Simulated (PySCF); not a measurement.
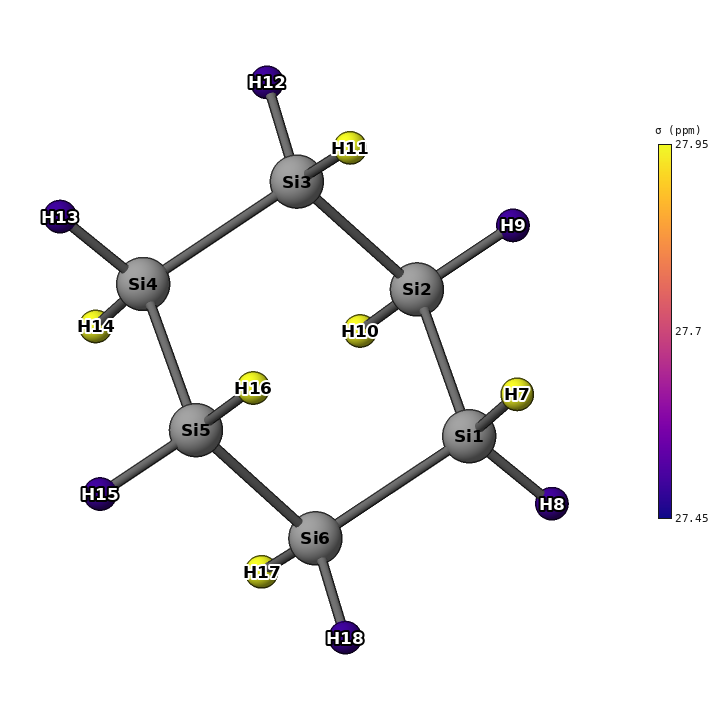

Atoms are coloured by their isotropic NMR shieldings (H only, the others grey). The computed structure is the end point of a PBE0-D3(BJ)/def2-SVP optimisation. No frequency run is at hand to confirm it as a minimum. Method: GIAO PBE0/def2-SVP NMR shielding, non-relativistic, gas phase (PySCF 2.14.0).

Give the isotropic NMR shieldings of the H atoms atom by atom.

| atom | σ (ppm) |
| --- | --- |
| H7 | 27.94 |
| H8 | 27.50 |
| H9 | 27.50 |
| H10 | 27.94 |
| H11 | 27.95 |
| H12 | 27.50 |
| H13 | 27.50 |
| H14 | 27.95 |
| H15 | 27.50 |
| H16 | 27.95 |
| H17 | 27.95 |
| H18 | 27.50 |

The PBE0/def2-SVP NMR shielding run behind this (18 atoms in its input) took 22 s (wall time) on one thread (processor not recorded).
